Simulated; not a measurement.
# Counting the atoms in a cell of LaBr₃

LaBr₃ in the cubic space group Pm3̄m, with a = 5.872 Å. The picture shows the structure after relaxing cell and atoms with r²SCAN.

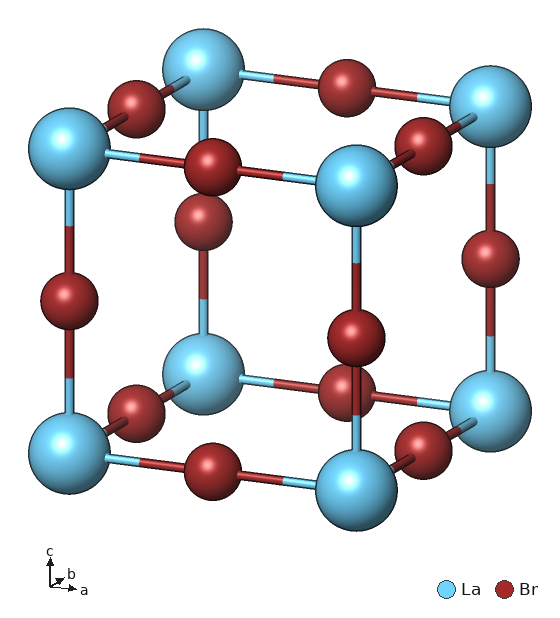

An atom on a face belongs half to this cell, one on an edge a quarter and one at a corner an eighth, since the neighbouring cells share it. That gives:

| element | place | drawn | share of each | atoms |
| --- | --- | --- | --- | --- |
| La | at a corner | 8 | 1/8 | 1 |
| Br | on an edge | 12 | 1/4 | 3 |

So the cell holds 1 La and 3 Br, which is one formula unit of LaBr₃.

Its volume is 202.52 Å³ and the atoms in it weigh 378.62 u, so the density is 378.62 × 1.6605 / 202.52 = 3.10 g/cm³.

This arrangement was built for the calculation; it isn't taken from a measured crystal.

Measured cost: 3.8 s on 4 threads of Arm Neoverse V2, shared host (cell relaxation, r2SCAN, LaBr3, 4 atoms, k-mesh 4×4×4, cutoff 500 eV).
